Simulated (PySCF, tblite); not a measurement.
# C₆H₇FGe: geometry, infrared bands and NMR shifts

Wanted: the infrared bands and NMR shifts of C₆H₇FGe (`F/C=C/C1=[CH][GeH2][CH]=C1`), by calculation.

Computed with tblite 0.8.0 and PySCF 2.14.0, with density-fitted response routines of our own, on a single molecule in the gas phase. Atoms are numbered from 0 throughout.

## (1) Starting geometry

15 atoms, charge 0, multiplicity 1; geometry from: force field or distance geometry start.

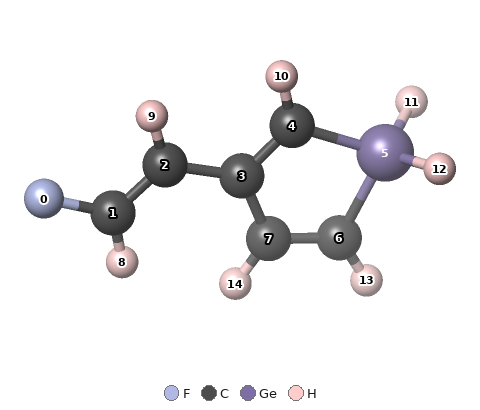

As it starts; fluorine light blue, carbon dark grey, germanium purple, hydrogen pink, atoms numbered.

## (2) Relaxing the molecule with GFN2-xTB

What the job is given:

```
{"job": {"kind": "relax", "xc": "GFN2-xTB", "basis": "xTB"}, "charge": 0, "multiplicity": 1}
F      3.845000     1.156700     0.014200
C      2.629500     0.641200    -0.340600
C      1.617000     0.720900     0.518100
C      0.258000     0.193200     0.220500
C     -0.729100     0.304500     1.124500
Ge    -2.352600    -0.471900     0.492900
C     -1.386200    -0.918700    -1.083000
C     -0.117900    -0.510300    -1.015500
H      2.549100     0.155100    -1.293400
H      1.769500     1.218200     1.469300
H     -0.624600     0.788000     2.078200
H     -2.758700    -1.724300     1.317900
H     -3.452900     0.589400     0.243000
H     -1.802700    -1.446500    -1.930100
H      0.552200    -0.687400    -1.838000
```

Run with:

```bash
OMP_NUM_THREADS=1 python probes_run.py task.json out
```

One launch serves the whole session: the jobs run in the order shown.

Log:

```text
step      E/eV     max force
  0    -624.87634    1.247
  1    -624.95901    0.598
  2    -625.00051    0.520
  3    -625.03988    0.746
  4    -625.06629    0.680
  5    -625.09132    0.326
  6    -625.10100    0.286
  7    -625.10786    0.284
  8    -625.11551    0.267
  9    -625.11974    0.150
 10    -625.12180    0.127
 11    -625.12306    0.117
 12    -625.12422    0.104
 13    -625.12507    0.076
 14    -625.12549    0.049
 15    -625.12581    0.051
 16    -625.12621    0.058
 17    -625.12650    0.042
 18    -625.12664    0.030
 19    -625.12671    0.021
 20    -625.12677    0.020
 21    -625.12683    0.021
 22    -625.12687    0.014
 23    -625.12689    0.013
 24    -625.12692    0.016
 25    -625.12695    0.019
 26    -625.12699    0.014
 27    -625.12702    0.017
 28    -625.12705    0.016
 29    -625.12708    0.016
 30    -625.12710    0.014
 31    -625.12712    0.013
 32    -625.12713    0.014
 33    -625.12715    0.012
 34    -625.12716    0.007
```

Step by step: (not every step is listed)

```csv
step,energy from step 0 (eV),largest force (eV/Å)
0,0.0000,1.2470
1,-0.0827,0.5977
2,-0.1242,0.5203
3,-0.1635,0.7461
4,-0.1899,0.6798
5,-0.2150,0.3261
6,-0.2247,0.2862
7,-0.2315,0.2838
8,-0.2392,0.2669
10,-0.2455,0.1267
12,-0.2479,0.1041
14,-0.2491,0.0491
16,-0.2499,0.0577
18,-0.2503,0.0298
20,-0.2504,0.0203
22,-0.2505,0.0139
24,-0.2506,0.0163
26,-0.2506,0.0141
28,-0.2507,0.0156
29,-0.2507,0.0164
30,-0.2508,0.0139
31,-0.2508,0.0135
32,-0.2508,0.0136
33,-0.2508,0.0120
34,-0.2508,0.0073
```

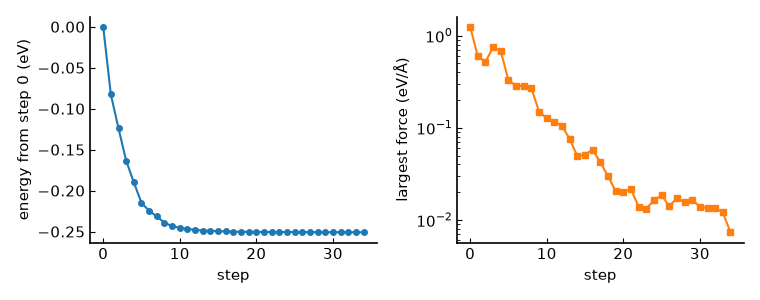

Energy and force, step by step.

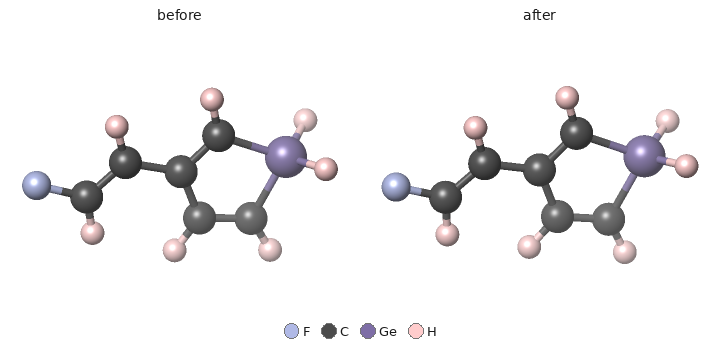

The geometry before (left) and after (right).

Distances of close pairs at the start and the end, largest changes first:

```csv
bond,before (Å),after (Å),change (Å)
Ge5–H11,1.554,1.500,-0.054
Ge5–H12,1.549,1.500,-0.049
Ge5–C6,1.902,1.948,+0.046
C2–C3,1.488,1.449,-0.039
C4–Ge5,1.907,1.943,+0.036
F0–C1,1.367,1.344,-0.023
C3–C4,1.343,1.351,+0.007
C1–H8,1.073,1.079,+0.007
```

The end geometry stands in the next job.

## (3) Harmonic vibrations with GFN2-xTB

What the job is given:

```
{"job": {"kind": "ir", "xc": "GFN2-xTB", "basis": "xTB"}, "charge": 0, "multiplicity": 1}
F      3.809509     1.125996    -0.036501
C      2.609038     0.615549    -0.358721
C      1.585404     0.702448     0.482032
C      0.247142     0.195921     0.256833
C     -0.732886     0.331527     1.176115
Ge    -2.366367    -0.474746     0.500827
C     -1.376589    -0.931755    -1.113820
C     -0.121158    -0.495426    -0.987121
H      2.626105     0.161861    -1.337844
H      1.752445     1.196630     1.430342
H     -0.560208     0.823516     2.118351
H     -2.873589    -1.642695     1.292912
H     -3.510662     0.474026     0.303304
H     -1.719803    -1.446153    -1.995085
H      0.627206    -0.628709    -1.753537
```

Log:

```text
mode    cm-1     km/mol
  1      43.8      0.04
  2     125.2      1.84
  3     148.3      1.15
  4     217.0      1.34
  5     278.7     14.53
  6     281.4      1.84
  7     373.9      4.65
  8     436.8     48.70
  9     450.2      7.05
 10     507.9     17.93
 11     566.8     96.51
 12     603.0     11.85
 13     608.6      2.96
 14     710.3      3.48
 15     725.2     11.90
 16     740.4     67.10
 17     766.2     15.93
 18     772.4     33.12
 19     824.8    224.29
 20     897.0     23.11
 21     903.1      0.02
 22     975.9     26.91
 23    1082.9    111.63
 24    1107.8      4.51
 25    1129.7    155.01
 26    1219.5      7.41
 27    1253.6      7.49
 28    1275.0      0.83
 29    1332.0      1.46
 30    1539.6      0.84
 31    1601.6      1.42
 32    1672.3    125.69
 33    1974.1    288.31
 34    2026.3    467.26
 35    3069.9      4.91
 36    3073.9     26.47
 37    3090.3      5.23
 38    3092.6      5.95
 39    3097.0     98.02
```

Which atoms move in the most intense modes:

```csv
cm⁻¹,km/mol,atoms
567,96.5,"H11 43 %, H12 43 %"
825,224.3,"H11 47 %, H12 47 %"
1083,111.6,"C1 27 %, H10 26 %, F0 20 %"
1130,155.0,"C1 23 %, H10 19 %, F0 15 %, H13 14 %"
1672,125.7,"C2 50 %, C1 45 %"
1974,288.3,"H11 50 %, H12 49 %"
2026,467.3,"H12 50 %, H11 49 %"
3097,98.0,"H13 49 %, H8 19 %, H14 14 %"
```

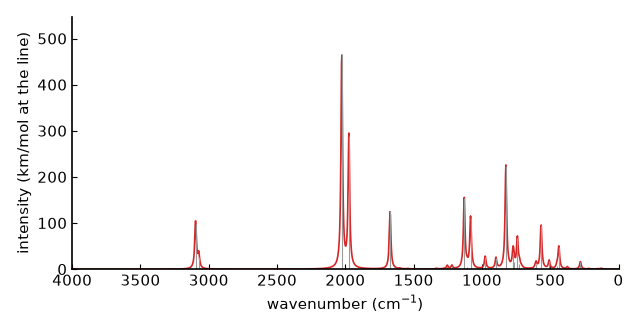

The infrared spectrum from these modes, unscaled. Lines are broadened to a width of 14 cm⁻¹ (Lorentzian).

## (4) Shielding tensors: PBE0/pcSseg-1

Same as in step 3 but for these lines:

```diff
@@ -1,2 +1,2 @@
-{"job": {"kind": "ir", "xc": "GFN2-xTB", "basis": "xTB"}, "charge": 0, "multiplicity": 1}
+{"job": {"kind": "nmr", "xc": "PBE0", "basis": "pcSseg-1"}, "charge": 0, "multiplicity": 1}
 F      3.809509     1.125996    -0.036501
```

Method: GIAO PBE0/pcSseg-1 NMR shielding, non-relativistic, gas phase.

Log:

```text
coarse grid: 61104 points
cycle   1  E = -2408.6239602012  dE =  5.707e-01  |g| = 9.967e-01  |ddm| = 3.911e+00
cycle   2  E = -2408.5352423302  dE =  8.872e-02  |g| = 1.143e+00  |ddm| = 1.329e+00
cycle   3  E = -2408.7165466963  dE = -1.813e-01  |g| = 2.097e-01  |ddm| = 9.250e-01
cycle   4  E = -2408.7263894713  dE = -9.843e-03  |g| = 9.720e-02  |ddm| = 2.712e-01
cycle   5  E = -2408.7286103212  dE = -2.221e-03  |g| = 2.083e-02  |ddm| = 1.046e-01
cycle   6  E = -2408.7287076689  dE = -9.735e-05  |g| = 5.700e-03  |ddm| = 2.099e-02
cycle   7  E = -2408.7287139498  dE = -6.281e-06  |g| = 1.678e-03  |ddm| = 5.459e-03
final grid: 129496 points
cycle   8  E = -2408.7287288357  dE =  8.316e-07  |g| = 2.533e-03  |ddm| = 4.285e-03
cycle   9  E = -2408.7287261762  dE =  2.660e-06  |g| = 4.167e-03  |ddm| = 5.308e-03
cycle  10  E = -2408.7287303999  dE = -4.224e-06  |g| = 2.615e-04  |ddm| = 3.376e-03
cycle  11  E = -2408.7287304161  dE = -1.620e-08  |g| = 4.421e-05  |ddm| = 2.573e-04
cycle  12  E = -2408.7287304165  dE = -4.338e-10  |g| = 1.429e-05  |ddm| = 5.183e-05
converged SCF energy = -2408.7287304165

GIAO shielding tensors (ppm)
atom      isotropic    diamagn.    paramagn.     s11        s22        s33       span
  0 F      295.524     469.801    -174.277    205.962    280.404    400.205    194.243
  1 C       24.899     254.528    -229.630    -60.236     56.187     78.746    138.982
  2 C       66.413     249.428    -183.015    -25.961     85.294    139.905    165.866
  3 C       30.524     258.875    -228.351    -82.624     33.361    140.833    223.457
  4 C       53.126     254.268    -201.142    -40.226     43.559    156.044    196.270
  5 Ge    1482.423    2754.292   -1271.869   1359.940   1478.984   1608.345    248.405
  6 C       47.872     258.600    -210.729    -58.910     34.890    167.635    226.546
  7 C       37.366     253.285    -215.919    -81.961     49.936    144.125    226.086
  8 H       24.241      31.588      -7.347     20.718     23.463     28.541      7.824
  9 H       25.079      30.455      -5.376     22.402     23.191     29.643      7.241
 10 H       25.533      32.830      -7.297     24.022     24.390     28.188      4.167
 11 H       27.100      28.348      -1.248     20.832     21.293     39.176     18.345
 12 H       27.100      28.349      -1.248     20.830     21.293     39.178     18.347
 13 H       25.045      31.017      -5.971     23.890     24.595     26.652      2.762
 14 H       24.435      33.286      -8.851     21.980     22.064     29.262      7.281
```

Run time: 38 s. Hardware: 1 thread of Arm Neoverse V2, shared host; peak memory 0.99 GiB.

Shifts follow as δ = σ(reference) − σ, with reference shieldings (ppm) from runs at the same level and on the same kind of geometry: 1H TMS 31.72, 13C TMS 186.9, 19F CFCl3 170.9, 73Ge GeMe4 1331. The references are single molecules in the gas phase, so shifts against H2O, NH3, PH3, H3PO4 or CFCl3 are not on the usual liquid scales and can be off by tens of ppm. Atoms listed in one row are averaged.

```csv
atoms,environment,σ (ppm),δ (ppm)
C1,alkene CH,24.9,162.0
C3,fully substituted alkene carbon,30.5,156.4
C7,alkene CH,37.4,149.6
C6,alkene CH,47.9,139.1
C4,alkene CH,53.1,133.8
C2,alkene CH,66.4,120.5
H8,hydrogen on an alkene CH,24.24,7.48
H14,hydrogen on an alkene CH,24.44,7.28
H13,hydrogen on an alkene CH,25.05,6.67
H9,hydrogen on an alkene CH,25.08,6.64
H10,hydrogen on an alkene CH,25.53,6.18
"H11, H12","hydrogen on a germanium bonded to 2 C, in a 5-membered ring",27.10,4.62
F0,vinylic fluorine,295.5,-124.6
Ge5,"germanium bonded to 2 C, 2 H, in a 5-membered ring",1482,-151
```

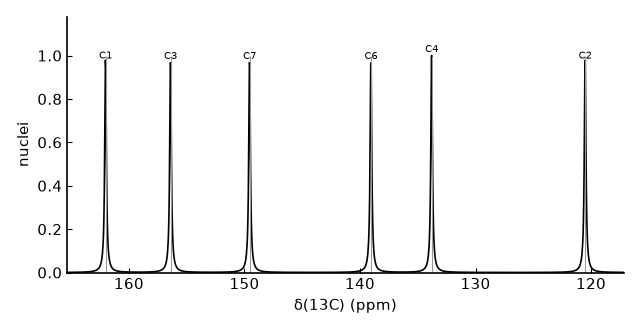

13C lines at the computed shifts, without couplings. Lines are broadened to a width of 0.17 ppm (Lorentzian).

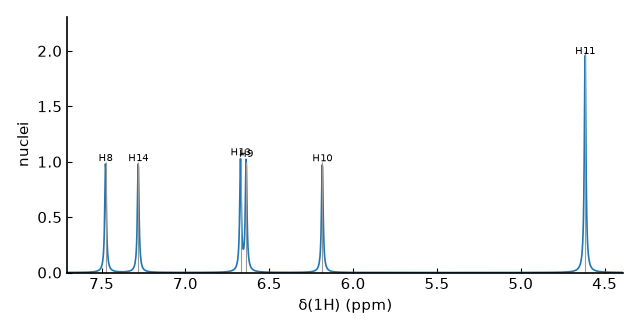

1H lines at the computed shifts, without couplings. Lines are broadened to a width of 0.01 ppm (Lorentzian).

The run also stored atomic charges by several schemes (e):

```csv
atoms,Mulliken,IAO,Hirshfeld,ESP fit
F0,-0.28,-0.26,-0.09,-0.16
C1,0.27,0.15,0.05,0.12
C2,-0.11,-0.20,-0.07,-0.40
C3,-0.19,0.01,0.00,0.26
C4,-0.37,-0.41,-0.15,-0.48
Ge5,0.62,0.63,0.33,0.49
C6,-0.37,-0.39,-0.14,-0.40
C7,-0.02,-0.14,-0.05,-0.15
```

IAO charges:

F0 -0.26; C1 0.15; C2 -0.20; C3 0.01; C4 -0.41; Ge5 0.63; C6 -0.39; C7 -0.14; H8 0.15; H9 0.17; H10 0.15; H11 -0.08; H12 -0.08; H13 0.16; H14 0.14

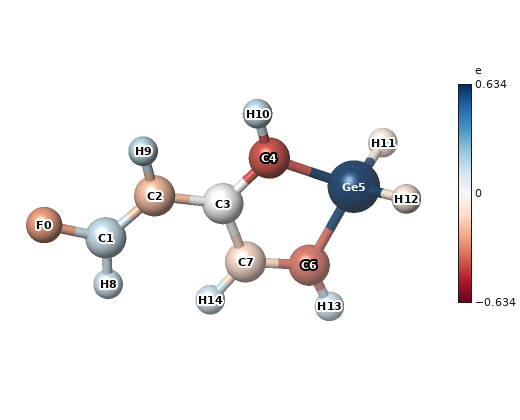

IAO charges, as colours on the atoms.

Mayer bond orders: F0–C1 0.92, C1–C2 1.81, C2–C3 1.08, C3–C4 1.67, C4–Ge5 0.89, Ge5–C6 0.89, C6–C7 1.80, C7–C3 1.05.

Ring of atoms C3, C4, Ge5, C6, C7: NICS(0) -0.1, NICS(1) -2.6, NICS(1)zz -0.4 ppm (means of both faces).

## (5) Outcome

| quantity | value |
| --- | --- |
| strongest single infrared mode (GFN2-xTB) | 2026 cm⁻¹, 467 km/mol |
| zero-point energy (GFN2-xTB) | 63.8 kcal/mol |
| 13C shifts against TMS (PBE0/pcSseg-1) | 162.0, 156.4, 149.6, 139.1, 133.8, 120.5 ppm |
| 1H shifts against TMS (PBE0/pcSseg-1, means over atoms taken as alike) | 7.48, 7.28, 6.67, 6.64, 6.18, 4.62 ppm |
| 19F shifts against CFCl3 (PBE0/pcSseg-1) | -124.6 ppm |
| 73Ge shifts against GeMe4 (PBE0/pcSseg-1) | -151 ppm |

In words: Over 34 steps the energy fell by 0.251 eV; of the close pairs, Ge5–H11 changed most, 1.554 to 1.500 Å. All 39 modes are real, so the xTB geometry is a minimum. The strongest single mode, at 2026 cm⁻¹, moves mainly H12 and H11. Unscaled tight-binding wavenumbers are off by several per cent, some by more. Its intensities can rank the bands wrongly. At PBE0/pcSseg-1: The largest span, 248 ppm, is at Ge5, where the paramagnetic term is -1272 ppm. Spin-orbit coupling is left out, which matters for shieldings and couplings at and beside the heavy atoms.
